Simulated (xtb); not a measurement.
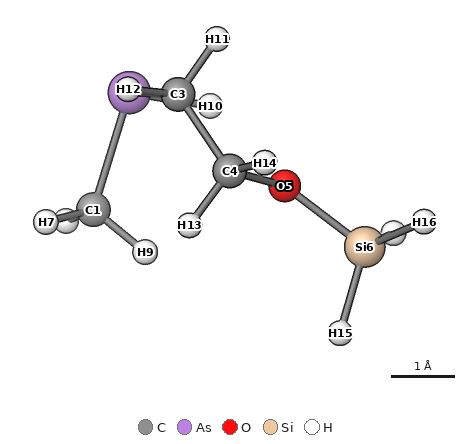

The input geometry (ball-and-stick view, seen at a tilt; atoms are numbered from 1 in the order of the input).

# Molecular dynamics, with input and output: C3H11AsOSi (charge −1) (part 1 of 2)

- system: C3H11AsOSi, charge −1, multiplicity 2
- method: GFN1-xTB, GBSA solvent dmso (xtb 6.7.1)

The geometry comes from this level: GFN2-xTB.

**Input file (mol.coord)**
```
$coord
     -2.532365287827     -3.668865476438      0.260423157235  c
      0.463927763596     -3.507029331125      2.479056113852  as
      2.824063412424     -1.689471847199      0.187328550734  c
      1.632194248362      0.479480209601     -1.258954441487  c
      0.223271141625      1.983947869200      0.402398280978  o
     -0.868442537833      4.797277637236     -0.105257745142  si
     -2.093551984428     -4.802323205989     -1.404255483209  h
     -4.086702819854     -4.581716578200      1.257178098930  h
     -3.136510729870     -1.796392551331     -0.327036003128  h
     -0.381441218256     -1.187333821364      3.861901000069  h
      4.368668854910     -0.969618474545      1.354820247789  h
      3.635908652825     -3.038207176867     -1.152373888058  h
      0.377434998872     -0.246911615444     -2.742748497282  h
      3.089947878159      1.628622665986     -2.189455585253  h
     -2.631254655929      4.805365665050     -2.249189828052  h
      1.199994986399      6.546975056027     -0.689126425867  h
     -2.085161600435      5.246200975402      2.315273550630  h
$end
```

**File detailed.inp**
```
$chrg -1
$spin 1
$md
   temp=100
   time=0.2
   step=1
   dump=10
   hmass=1
   shake=0
   sccacc=0.5
$end
```

Run as:
```bash
xtb mol.coord --md --gfn 1 -I detailed.inp --gbsa dmso > mol.out 2> xtb.err
```

**What the program printed**
```
* xtb version 6.7.1
   ID    Z sym.   atoms
    1    6 c      1, 3, 4
    2   33 as     2
    3    8 o      5
    4   14 si     6
    5    1 h      7-17

           -------------------------------------------------
          |                Calculation Setup                |
           -------------------------------------------------

          program call               : xtb mol.coord --md --gfn 1 -I detailed.inp --gbsa dmso
          coordinate file            : mol.coord
          omp threads                :                     1

           -------------------------------------------------
          |                 G F N 1 - x T B                 |
           -------------------------------------------------

      * Hamiltonian:
        H0-scaling (s, p, d)           1.850000    2.250000    2.000000
        zeta-weighting                 0.000000
      * Dispersion:
        s8                             2.400000
        a1                             0.630000
        a2                             5.000000
        s9                             0.000000
      * Repulsion:
        kExp                           1.500000
        rExp                           1.000000
      * Coulomb:
        alpha                          2.000000
        third order                    atomic
        anisotropic                    false
      * Halogen bond correction:
        rad-scale                      1.300000
        damping                        0.440000

      * Solvation model:               GBSA
        Solvent                        dmso
        Parameter file                 internal GFN1-xTB/GBSA
        Dielectric constant                4.7200E+01
        Reference state                gsolv [1 M gas/solution]
        Free energy shift                  4.2202E-03 Eh       2.6482E+00 kcal/mol
        Temperature                        1.0000E+02 K
        Density                            1.1000E+00 kg/L
        Solvent mass                       7.8130E+01 g/mol
        Interaction kernel             Still
        Born radius scaling (c1)           1.4775E+00
        Born radii integrator          GBOBC
        Born offset                        1.6583E-02 a0       3.1337E-02 AA
        H-bond correction              true
        Ion screening                  false
        Surface tension                    1.0000E-05 Eh       1.5569E+01 dyn/cm
        Grid points                               230 per atom

          ...................................................
          :                      SETUP                      :
          :.................................................:
          :  # basis functions                  58          :
          :  # atomic orbitals                  56          :
          :  # shells                           36          :
          :  # electrons                        39          :
          :  # halogen bonds                     0          :
          :  max. iterations                   250          :
          :  Hamiltonian                  GFN1-xTB          :
          :  restarted?                      false          :
          :  GBSA solvation                   true          :
          :  PC potential                    false          :
          :  electronic temp.          300.0000000     K    :
          :  accuracy                    1.0000000          :
          :  -> integral cutoff          0.2500000E+02      :
          :  -> integral neglect         0.1000000E-07      :
          :  -> SCF convergence          0.1000000E-05 Eh   :
          :  -> wf. convergence          0.2000000E-04 e    :
          :  Broyden damping             0.4000000          :
          :  net charge                         -1          :
          :  unpaired electrons                  1          :
          ...................................................

 iter      E             dE          RMSdq      gap      omega  full diag
   1    -21.3036132 -0.213036E+02  0.746E+00    1.09       0.0  T
   2    -20.8480375  0.455576E+00  0.569E+00    0.55       1.0  T
   3    -20.5802364  0.267801E+00  0.536E+00    1.09       1.0  T
   4    -21.3668597 -0.786623E+00  0.217E+00    1.03       1.0  T
   5    -21.6326486 -0.265789E+00  0.490E-01    0.16       1.0  T
   6    -21.6352741 -0.262555E-02  0.306E-01    0.17       1.0  T
   7    -21.6320411  0.323296E-02  0.261E-01    0.19       1.0  T
   8    -21.6230185  0.902266E-02  0.497E-01    0.08       1.0  T
   9    -21.6337478 -0.107293E-01  0.186E-01    0.12       1.0  T
  10    -21.6354483 -0.170047E-02  0.157E-02    0.14       1.5  T
  11    -21.6354410  0.722463E-05  0.171E-02    0.14       1.4  T
  12    -21.6354528 -0.118130E-04  0.693E-03    0.15       3.5  T
  13    -21.6354550 -0.214947E-05  0.132E-03    0.15      18.4  T
  14    -21.6354551 -0.795256E-07  0.158E-04    0.15     153.1  T
  15    -21.6354551 -0.423711E-09  0.125E-04    0.15     194.4  T

   *** convergence criteria satisfied after 15 iterations ***

         #    Occupation            Energy/Eh            Energy/eV
      -------------------------------------------------------------
         1        2.0000           -0.7472820             -20.3346
       ...           ...                  ...                  ...
        14        2.0000           -0.4463201             -12.1450
        15        2.0000           -0.4334205             -11.7940
        16        2.0000           -0.4248491             -11.5607
        17        2.0000           -0.4228879             -11.5074
        18        2.0000           -0.4083205             -11.1110
        19        2.0000           -0.3659729              -9.9586
        20        0.9458           -0.1530003              -4.1634 (HOMO)
        21        0.0542           -0.1475677              -4.0155 (LUMO)
        22        0.0000           -0.1406554              -3.8274
        23                         -0.1062359              -2.8908
        24                         -0.0974445              -2.6516
        25                         -0.0905271              -2.4634
       ...                                ...                  ...
        56                          1.3909811              37.8505
      -------------------------------------------------------------
                  HL-Gap            0.0054327 Eh            0.1478 eV
             Fermi-level           -0.2048855 Eh           -5.5752 eV

 SCC (total)                   0 d,  0 h,  0 min,  0.030 sec
 SCC setup                      ...        0 min,  0.001 sec (  1.789%)
 Dispersion                     ...        0 min,  0.000 sec (  0.197%)
 classical contributions        ...        0 min,  0.000 sec (  0.073%)
 integral evaluation            ...        0 min,  0.006 sec ( 18.576%)
 iterations                     ...        0 min,  0.011 sec ( 37.371%)
 molecular gradient             ...        0 min,  0.012 sec ( 40.956%)
 printout                       ...        0 min,  0.000 sec (  0.973%)

         :::::::::::::::::::::::::::::::::::::::::::::::::::::
         ::                     SUMMARY                     ::
         :::::::::::::::::::::::::::::::::::::::::::::::::::::
         :: total energy             -21.447930872206 Eh    ::
         :: w/o Gsasa/hb/shift       -21.444116211686 Eh    ::
         :: gradient norm              0.079877656245 Eh/a0 ::
         :: HOMO-LUMO gap              0.147830510581 eV    ::
         ::.................................................::
         :: SCC energy               -21.635455068225 Eh    ::
         :: -> electrostatic           0.123908031399 Eh    ::
         :: -> Gsolv                  -0.081149632860 Eh    ::
         ::    -> Gelec               -0.077334972339 Eh    ::
         ::    -> Gsasa               -0.007965633184 Eh    ::
         ::    -> Ghb                 -0.000069214598 Eh    ::
         ::    -> Gshift               0.004220187262 Eh    ::
         :: repulsion energy           0.194908719233 Eh    ::
         :: dispersion energy         -0.007384523214 Eh    ::
         :: halogen bond corr.         0.000000000000 Eh    ::
         :: add. restraining           0.000000000000 Eh    ::
         :: total charge              -1.000000000002 e     ::
         :::::::::::::::::::::::::::::::::::::::::::::::::::::

           -------------------------------------------------
          |                Property Printout                |
           -------------------------------------------------

    * Orbital Energies and Occupations

         #    Occupation            Energy/Eh            Energy/eV
      -------------------------------------------------------------
         1        2.0000           -0.7472820             -20.3346
       ...           ...                  ...                  ...
         8        2.0000           -0.5264329             -14.3250
         9        2.0000           -0.5218928             -14.2014
        10        2.0000           -0.4933749             -13.4254
        11        2.0000           -0.4821115             -13.1189
        12        2.0000           -0.4799741             -13.0608
        13        2.0000           -0.4527066             -12.3188
        14        2.0000           -0.4463201             -12.1450
        15        2.0000           -0.4334205             -11.7940
        16        2.0000           -0.4248491             -11.5607
        17        2.0000           -0.4228879             -11.5074
        18        2.0000           -0.4083205             -11.1110
        19        2.0000           -0.3659729              -9.9586
        20        0.9458           -0.1530003              -4.1634 (HOMO)
        21        0.0542           -0.1475677              -4.0155 (LUMO)
        22        0.0000           -0.1406554              -3.8274
        23                         -0.1062359              -2.8908
        24                         -0.0974445              -2.6516
        25                         -0.0905271              -2.4634
        26                         -0.0756570              -2.0587
        27                         -0.0736964              -2.0054
        28                         -0.0600282              -1.6335
        29                         -0.0540034              -1.4695
        30                         -0.0384643              -1.0467
        31                         -0.0336672              -0.9161
       ...                                ...                  ...
        56                          1.3909811              37.8505
      -------------------------------------------------------------
                  HL-Gap            0.0054327 Eh            0.1478 eV
             Fermi-level           -0.2048855 Eh           -5.5752 eV

  Mulliken/CM5 charges         n(s)   n(p)   n(d)
     1     -0.17856 -0.31582   1.050  3.128  0.000
     2      0.06258 -0.03883   1.813  2.966  0.158
     3     -0.14901 -0.24213   1.065  3.084  0.000
     4      0.21387  0.13951   0.987  2.799  0.000
     5     -0.42028 -0.49159   1.651  4.769  0.000
     6      0.00878 -0.25100   1.088  2.087  0.816
     7     -0.02195  0.03083   1.022  0.000  0.000
     8     -0.01713  0.03529   1.017  0.000  0.000
     9     -0.00434  0.05161   1.004  0.000  0.000
    10     -0.07653 -0.00760   1.077  0.000  0.000
    11     -0.00297  0.05491   1.003  0.000  0.000
    12     -0.00692  0.04907   1.007  0.000  0.000
    13     -0.02868  0.03598   1.029  0.000  0.000
    14     -0.03398  0.02985   1.034  0.000  0.000
    15     -0.11600 -0.02967   1.116  0.000  0.000
    16     -0.11573 -0.02886   1.116  0.000  0.000
    17     -0.11315 -0.02157   1.113  0.000  0.000

Wiberg/Mayer (AO) data.
largest (>0.10) Wiberg bond orders for each atom

 ---------------------------------------------------------------------------
     #   Z sym  total        # sym  WBO       # sym  WBO       # sym  WBO
 ---------------------------------------------------------------------------
     1   6      3.963 --     8      0.988     7      0.986     9      0.982
                             2      0.915
     2  33      3.102 --    10      0.954     1      0.915     3      0.912
                             6      0.200
     3   6      3.959 --     4      1.020    11      0.987    12      0.985
                             2      0.912
     4   6      3.907 --     3      1.020    13      0.978    14      0.967
                             5      0.902
     5   8      2.339 --     6      1.305     4      0.902
     6  14      4.588 --     5      1.305    15      0.951    16      0.950
                            17      0.944     2      0.200
     7   1      1.054 --     1      0.986
     8   1      1.019 --     1      0.988
     9   1      1.042 --     1      0.982
    10   1      1.012 --     2      0.954
    11   1      1.017 --     3      0.987
    12   1      1.016 --     3      0.985
    13   1      1.067 --     4      0.978
    14   1      1.071 --     4      0.967
    15   1      0.985 --     6      0.951
    16   1      0.984 --     6      0.950
    17   1      0.986 --     6      0.944
 ---------------------------------------------------------------------------

Topologies differ in total number of bonds
Writing topology from bond orders to xtbtopo.mol

 dipole moment from electron density (au)
     X       Y       Z
   0.7206  -1.6477  -1.2788  total (Debye):    5.609

           -------------------------------------------------
          | TOTAL ENERGY              -21.447930872206 Eh   |
          | GRADIENT NORM               0.079877656245 Eh/α |
          | HOMO-LUMO GAP               0.147830510581 eV   |
           -------------------------------------------------
           -------------------------------------------------
          |               Molecular Dynamics                |
           -------------------------------------------------
 trajectories on xtb.trj or xtb.trj.<n>

 MD time /ps        :    0.20
 dt /fs             :    1.00
 SCC accuracy       :    0.50
 temperature /K     :  100.00
 max steps          :   200
 block length (av.) :  5000
 dumpstep(trj) /fs  :   10.00    10
 dumpstep(coords)/fs: 1000.00  1000
 H atoms mass (amu) :     1
 # deg. of freedom  :    51
 SHAKE off
 Berendsen THERMOSTAT on
         time (ps)    <Epot>      Ekin   <T>   T     Etot
      0    0.00      0.00000   0.0238    0.    0.   -21.42418
 average properties
 Epot               :  -21.353390813204058
 Epot (accurate SCC):  -21.463012949484877
 Ekin               :   2.9594128488551700E-002
 Etot               :  -21.323796684715507
 T                  :   366.47433199380617
 normal exit of md()

------------------------------------------------------------------------
------------------------------------------------------------------------
 total:
 *  cpu-time:     0 d,  0 h,  0 min,  4.762 sec
 * ratio c/w:     0.985 speedup
 SCF:
 *  cpu-time:     0 d,  0 h,  0 min,  0.030 sec
 * ratio c/w:     1.000 speedup
 MD:
 *  cpu-time:     0 d,  0 h,  0 min,  4.721 sec
 * ratio c/w:     0.985 speedup
```

**Standard error**
```
normal termination of xtb
```

**Trajectory as extended XYZ (Å, eV, eV/Å), 20 frames, from step=0 to step=19**
```
17
Properties=species:S:1:pos:R:3 step=0 time_fs=0.0 energy=-583.62793
C    -1.3401   -1.9415    0.1378
As    0.2455   -1.8558    1.3119
C     1.4944   -0.8940    0.0991
C     0.8637    0.2537   -0.6662
O     0.1182    1.0499    0.2129
Si   -0.4596    2.5386   -0.0557
H    -1.1079   -2.5413   -0.7431
H    -2.1626   -2.4245    0.6653
H    -1.6598   -0.9506   -0.1731
H    -0.2019   -0.6283    2.0436
H     2.3118   -0.5131    0.7169
H     1.9240   -1.6078   -0.6098
H     0.1997   -0.1307   -1.4514
H     1.6351    0.8618   -1.1586
H    -1.3924    2.5429   -1.1902
H     0.6350    3.4645   -0.3647
H    -1.1034    2.7762    1.2252
```

Hardware used: one thread of Arm Neoverse N1. The host was shared with other jobs.
